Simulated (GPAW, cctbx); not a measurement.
# TlBr: does the functional change the density? PBE, LDA, revPBE and r²SCAN

TlBr (space group Fm3̄m, No. 225); a = 6.762 Å. The same cell was run with PBE, LDA, revPBE and r²SCAN in GPAW, and the bars show how far three structure factors of the conventional cell lie from those by PBE. The cell and the atoms were relaxed with PBE first. Core electrons are frozen as in free atoms, for r²SCAN as in those by PBE.

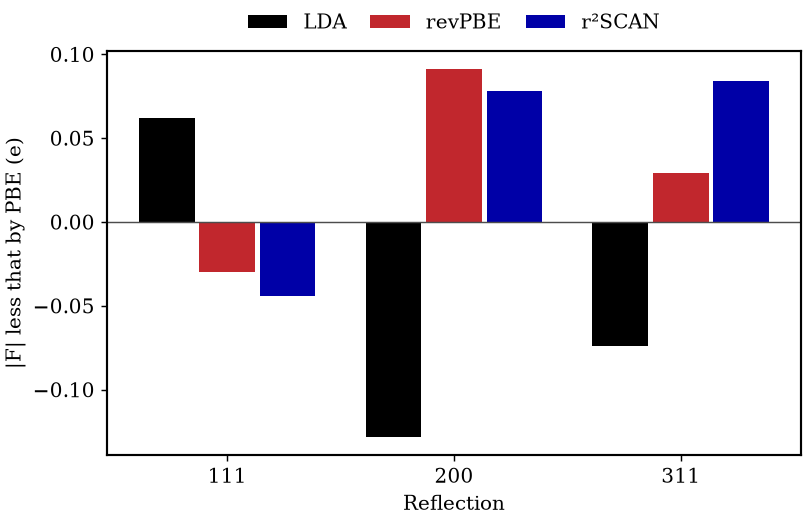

```
functional  F(111) (e)  F(200) (e)  F(311) (e)
       PBE     173.100     413.656     157.519
       LDA     173.162     413.528     157.445
    revPBE     173.070     413.747     157.548
    r²SCAN     173.056     413.734     157.603
```

The largest difference is −0.128 e, by LDA on 200. For comparison, bonding itself changes |F| of 200 by 0.592 e with PBE, so the choice of functional is a small correction to it. TlBr normally takes another structure (Pm3̄m).

Unless a measurement is named, the values are calculated.

What the underlying runs cost (TlBr), on shared hosts:

| program | run | level | atoms | k-mesh | cutoff | hardware | runs | wall time |
| --- | --- | --- | --- | --- | --- | --- | --- | --- |
| GPAW | SCF and density | PBE | 2 | 5×5×5 | 450 eV | 4 MPI ranks of Arm Neoverse V1 | 1 | 5.7 s |
| cctbx | structure factors | – | – | – | – | 1 thread of Arm Neoverse V1 | 2 | 0.34 s each |
| GPAW | SCF and density | LDA | 2 | 5×5×5 | 450 eV | 4 MPI ranks of Arm Neoverse V1 | 1 | 5.3 s |
| GPAW | SCF and density | revPBE | 2 | 5×5×5 | 450 eV | 4 MPI ranks of Arm Neoverse V1 | 1 | 5.9 s |
| GPAW | SCF and density | r2SCAN | 2 | 5×5×5 | 450 eV | 4 MPI ranks of Arm Neoverse V1 | 1 | 31 s |

Each time is that of one step. Some steps read the files of earlier runs, which need not all be listed here.
